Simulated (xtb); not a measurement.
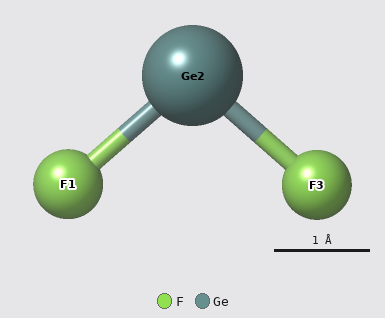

The input geometry (ball-and-stick view, seen at an oblique angle; atoms are numbered from 1 in the order of the input). Sticks mark near contacts. Bond lengths as drawn: F–Ge 1.74 Å.

Geometry relaxation, with input and output: GeF₂ (charge −1) (part 1 of 2)

- system: GeF₂, charge −1, multiplicity 2
- method: GFN2-xTB (xtb 6.7.1)

The geometry comes from this level: PBE0-D4/def2-TZVP.

Input (mol.xyz):
```
3

F     -0.67590    -1.10180    -0.49750
Ge     0.63750    -0.29520     0.32020
F      0.02760     1.33210     0.16410
```

File .CHRG:
```
-1
```

File .UHF:
```
1
```

File xcontrol:
```
$opt
   hessian=lindh
$end
```

Hardware: 1 thread of Arm Neoverse V1, 24 GiB of memory available, shared host.

Launched with:
```bash
xtb mol.xyz --opt lax --gfn2 --input xcontrol --parallel 1 > run.log 2> xtb.err
```

Log:
```
* xtb version 6.7.1
   ID    Z sym.   atoms
    1    9 F      1, 3
    2   32 Ge     2

           -------------------------------------------------
          |                Calculation Setup                |
           -------------------------------------------------

          program call               : xtb mol.xyz --opt lax --gfn2 --input xcontrol --parallel 1
          coordinate file            : mol.xyz
          omp threads                :                     1

           -------------------------------------------------
          |                 G F N 2 - x T B                 |
           -------------------------------------------------

      * Hamiltonian:
        H0-scaling (s, p, d)           1.850000    2.230000    2.230000
        zeta-weighting                 0.500000
      * Dispersion:
        s8                             2.700000
        a1                             0.520000
        a2                             5.000000
        s9                             5.000000
      * Repulsion:
        kExp                           1.500000    1.000000
        rExp                           1.000000
      * Coulomb:
        alpha                          2.000000
        third order                    shell-resolved
        anisotropic                    true
        a3                             3.000000
        a5                             4.000000
        cn-shift                       1.200000
        cn-exp                         4.000000
        max-rad                        5.000000

          ...................................................
          :                      SETUP                      :
          :.................................................:
          :  # basis functions                  18          :
          :  # atomic orbitals                  17          :
          :  # shells                            7          :
          :  # electrons                        19          :
          :  max. iterations                   250          :
          :  Hamiltonian                  GFN2-xTB          :
          :  restarted?                      false          :
          :  GBSA solvation                  false          :
          :  PC potential                    false          :
          :  electronic temp.          300.0000000     K    :
          :  accuracy                    1.0000000          :
          :  -> integral cutoff          0.2500000E+02      :
          :  -> integral neglect         0.1000000E-07      :
          :  -> SCF convergence          0.1000000E-05 Eh   :
          :  -> wf. convergence          0.1000000E-03 e    :
          :  Broyden damping             0.4000000          :
          :  net charge                         -1          :
          :  unpaired electrons                  1          :
          ...................................................

 iter      E             dE          RMSdq      gap      omega  full diag
   1    -11.5524816 -0.115525E+02  0.643E+00    3.34       0.0  T
   2    -11.6457861 -0.933045E-01  0.116E+01    3.31       1.0  T
   3    -11.6466105 -0.824409E-03  0.113E+01    3.31       1.0  T
   4    -11.6540937 -0.748321E-02  0.527E-01    3.28       1.0  T
   5    -11.6541028 -0.910035E-05  0.611E-01    3.27       1.0  T
   6    -11.6542295 -0.126686E-03  0.598E-02    3.27       1.0  T
   7    -11.6542304 -0.923476E-06  0.182E-03    3.27      31.7  T
   8    -11.6542304 -0.501748E-08  0.190E-03    3.27      30.3  T
   9    -11.6542304 -0.512816E-09  0.241E-05    3.27    2395.5  T
  10    -11.6542304 -0.277112E-12  0.405E-06    3.27   14267.5  T

   *** convergence criteria satisfied after 10 iterations ***

         #    Occupation            Energy/Eh            Energy/eV
      -------------------------------------------------------------
         1        2.0000           -0.4912865             -13.3686
       ...           ...                  ...                  ...
         4        2.0000           -0.2124339              -5.7806
         5        2.0000           -0.2069583              -5.6316
         6        2.0000           -0.2057794              -5.5995
         7        2.0000           -0.1995226              -5.4293
         8        2.0000           -0.1924077              -5.2357
         9        2.0000           -0.1319763              -3.5913
        10        1.0000            0.0651939               1.7740 (HOMO)
        11                          0.1854061               5.0452 (LUMO)
        12                          0.2180922               5.9346
        13                          0.3664623               9.9719
        14                          0.3773588              10.2685
        15                          0.4442127              12.0876
       ...                                ...                  ...
        17                          1.1205645              30.4921
      -------------------------------------------------------------
                  HL-Gap            0.1202122 Eh            3.2711 eV
             Fermi-level            0.0459544 Eh            1.2505 eV

 SCC (total)                   0 d,  0 h,  0 min,  0.002 sec
 SCC setup                      ...        0 min,  0.000 sec (  2.438%)
 Dispersion                     ...        0 min,  0.000 sec (  0.760%)
 classical contributions        ...        0 min,  0.000 sec (  0.189%)
 integral evaluation            ...        0 min,  0.000 sec ( 11.554%)
 iterations                     ...        0 min,  0.001 sec ( 64.744%)
 molecular gradient             ...        0 min,  0.000 sec ( 14.542%)
 printout                       ...        0 min,  0.000 sec (  5.107%)

         :::::::::::::::::::::::::::::::::::::::::::::::::::::
         ::                     SUMMARY                     ::
         :::::::::::::::::::::::::::::::::::::::::::::::::::::
         :: total energy             -11.648201615497 Eh    ::
         :: gradient norm              0.122180692787 Eh/a0 ::
         :: HOMO-LUMO gap              3.271140893789 eV    ::
         ::.................................................::
         :: SCC energy               -11.654230431230 Eh    ::
         :: -> isotropic ES            0.203423637612 Eh    ::
         :: -> anisotropic ES         -0.007982794689 Eh    ::
         :: -> anisotropic XC         -0.000836178899 Eh    ::
         :: -> dispersion             -0.001072315868 Eh    ::
         :: repulsion energy           0.006028815732 Eh    ::
         :: add. restraining           0.000000000000 Eh    ::
         :: total charge              -1.000000000000 e     ::
         :::::::::::::::::::::::::::::::::::::::::::::::::::::

      -----------------------------------------------------------
     |                   =====================                   |
     |                        A N C O P T                        |
     |                   =====================                   |
     |               Approximate Normal Coordinate               |
     |                Rational Function Optimizer                |
      -----------------------------------------------------------

          ...................................................
          :                      SETUP                      :
          :.................................................:
          :   optimization level               lax          :
          :   max. optcycles                   200          :
          :   ANC micro-cycles                  20          :
          :   degrees of freedom                 3          :
          :.................................................:
          :   RF solver                   davidson          :
          :   write xtbopt.log                true          :
          :   linear?                        false          :
          :   energy convergence         0.2000000E-04 Eh   :
          :   grad. convergence          0.2500000E-02 Eh/α :
          :   maximum RF displ.          1.0000000          :
          :   Hlow (freq-cutoff)         0.1000000E-01      :
          :   Hmax (freq-cutoff)         5.0000000          :
          :   S6 in model hess.         20.0000000          :
          ...................................................

generating ANC from exact Hessian ...
Using Lindh-Hessian (2007)
 Shifting diagonal of input Hessian by    0.0000000000000000
 Lowest  eigenvalues of input Hessian
    0.000000    0.000000    0.000000    0.000000    0.000000    0.000000
    0.094272    1.184535    1.305328
 Highest eigenvalues
    0.000000    0.000000    0.000000    0.094272    1.184535    1.305328

........................................................................
.............................. CYCLE    1 ..............................
........................................................................

 iter      E             dE          RMSdq      gap      omega  full diag
   1    -11.6542304 -0.116542E+02  0.305E-07    3.27       0.0  T
   2    -11.6542304  0.142109E-13  0.358E-07    3.27  100000.0  T
   3    -11.6542304 -0.888178E-14  0.315E-07    3.27  100000.0  T
     SCC iter.                  ...        0 min,  0.000 sec
     gradient                   ...        0 min,  0.000 sec
 * total energy  :   -11.6482016 Eh     change       -0.3552714E-14 Eh
   gradient norm :     0.1221807 Eh/α   predicted     0.0000000E+00 (-100.00%)
   displ. norm   :     0.1022656 α      lambda       -0.1247506E-01
   maximum displ.:     0.1020700 α      in ANC's #2, #1, #3, ...

........................................................................
.............................. CYCLE    2 ..............................
........................................................................

 iter      E             dE          RMSdq      gap      omega  full diag
   1    -11.6625532 -0.116626E+02  0.108E+00    2.92       0.0  T
   2    -11.6626640 -0.110831E-03  0.843E-01    2.92       1.0  T
   3    -11.6626656 -0.154459E-05  0.230E-01    2.91       1.0  T
   4    -11.6626680 -0.237056E-05  0.330E-02    2.91       1.8  T
   5    -11.6626680 -0.247476E-07  0.675E-04    2.91      85.5  T
   6    -11.6626680 -0.248129E-09  0.363E-04    2.91     158.9  T
     SCC iter.                  ...        0 min,  0.000 sec
     gradient                   ...        0 min,  0.000 sec
 * total energy  :   -11.6590001 Eh     change       -0.1079848E-01 Eh
   gradient norm :     0.0905117 Eh/α   predicted    -0.6302762E-02 ( -41.63%)
   displ. norm   :     0.2765643 α      lambda       -0.2475439E-01
   maximum displ.:     0.2728062 α      in ANC's #2, #1, #3, ...

........................................................................
.............................. CYCLE    3 ..............................
........................................................................

 iter      E             dE          RMSdq      gap      omega  full diag
   1    -11.6746255 -0.116746E+02  0.253E+00    2.16       0.0  T
   2    -11.6758749 -0.124935E-02  0.228E+00    2.16       1.0  T
   3    -11.6759240 -0.491481E-04  0.138E+00    2.15       1.0  T
   4    -11.6759265 -0.245439E-05  0.115E-01    2.14       1.0  T
   5    -11.6759271 -0.567630E-06  0.104E-02    2.14       5.6  T
   6    -11.6759271 -0.333537E-07  0.588E-04    2.14      98.2  T
   7    -11.6759271  0.744844E-10  0.461E-04    2.14     125.2  T
     SCC iter.                  ...        0 min,  0.000 sec
     gradient                   ...        0 min,  0.000 sec
 * total energy  :   -11.6750060 Eh     change       -0.1600592E-01 Eh
   gradient norm :     0.0304002 Eh/α   predicted    -0.1332391E-01 ( -16.76%)
   displ. norm   :     0.1884667 α      lambda       -0.5134431E-02
   maximum displ.:     0.1449490 α      in ANC's #2, #1, #3, ...

........................................................................
.............................. CYCLE    4 ..............................
........................................................................

 iter      E             dE          RMSdq      gap      omega  full diag
   1    -11.6784028 -0.116784E+02  0.139E+00    1.89       0.0  T
   2    -11.6789354 -0.532645E-03  0.135E+00    1.89       1.0  T
   3    -11.6789607 -0.252664E-04  0.952E-01    1.89       1.0  T
   4    -11.6789637 -0.304272E-05  0.534E-02    1.88       1.1  T
   5    -11.6789639 -0.151645E-06  0.678E-03    1.88       8.5  T
   6    -11.6789639 -0.818520E-08  0.242E-04    1.88     238.5  T
   7    -11.6789639  0.826716E-11  0.206E-04    1.88     280.5  T
     SCC iter.                  ...        0 min,  0.001 sec
     gradient                   ...        0 min,  0.000 sec
 * total energy  :   -11.6785320 Eh     change       -0.3526003E-02 Eh
   gradient norm :     0.0107399 Eh/α   predicted    -0.2658404E-02 ( -24.61%)
   displ. norm   :     0.1961339 α      lambda       -0.2057489E-02
   maximum displ.:     0.1722956 α      in ANC's #1, #2, #3, ...

........................................................................
.............................. CYCLE    5 ..............................
........................................................................

 iter      E             dE          RMSdq      gap      omega  full diag
   1    -11.6798937 -0.116799E+02  0.150E+00    1.80       0.0  T
   2    -11.6802179 -0.324149E-03  0.124E+00    1.80       1.0  T
   3    -11.6802368 -0.189075E-04  0.657E-01    1.80       1.0  T
   4    -11.6802377 -0.977736E-06  0.230E-02    1.80       2.5  T
   5    -11.6802378 -0.214760E-07  0.387E-03    1.80      14.9  T
   6    -11.6802378 -0.769800E-08  0.123E-04    1.80     468.3  T
   7    -11.6802378  0.105693E-11  0.984E-05    1.80     586.7  T
     SCC iter.                  ...        0 min,  0.000 sec
     gradient                   ...        0 min,  0.000 sec
 * total energy  :   -11.6799780 Eh     change       -0.1445980E-02 Eh
   gradient norm :     0.0084244 Eh/α   predicted    -0.1068322E-02 ( -26.12%)
   displ. norm   :     0.2141290 α      lambda       -0.1268597E-02
   maximum displ.:     0.2072558 α      in ANC's #1, #2, #3, ...

........................................................................
.............................. CYCLE    6 ..............................
........................................................................

 iter      E             dE          RMSdq      gap      omega  full diag
   1    -11.6808866 -0.116809E+02  0.180E+00    1.81       0.0  T
   2    -11.6810878 -0.201218E-03  0.133E+00    1.82       1.0  T
   3    -11.6810903 -0.255660E-05  0.435E-01    1.81       1.0  T
   4    -11.6811009 -0.106147E-04  0.925E-03    1.82       6.2  T
   5    -11.6811009 -0.290819E-08  0.212E-03    1.82      27.3  T
   6    -11.6811010 -0.137178E-08  0.785E-05    1.82     735.7  T
   7    -11.6811010 -0.479616E-13  0.338E-05    1.82    1709.2  T
     SCC iter.                  ...        0 min,  0.000 sec
     gradient                   ...        0 min,  0.000 sec
 * total energy  :   -11.6809146 Eh     change       -0.9366474E-03 Eh
   gradient norm :     0.0107221 Eh/α   predicted    -0.6633855E-03 ( -29.17%)
   displ. norm   :     0.2420053 α      lambda       -0.1132300E-02
   maximum displ.:     0.2414459 α      in ANC's #1, #2, #3, ...

........................................................................
.............................. CYCLE    7 ..............................
........................................................................
```

Time and hardware: the xtb run behind this (3 atoms in its input) took 0.04 s of wall time on one thread of Arm Neoverse V1. The machine was shared with other jobs, which can slow a run.
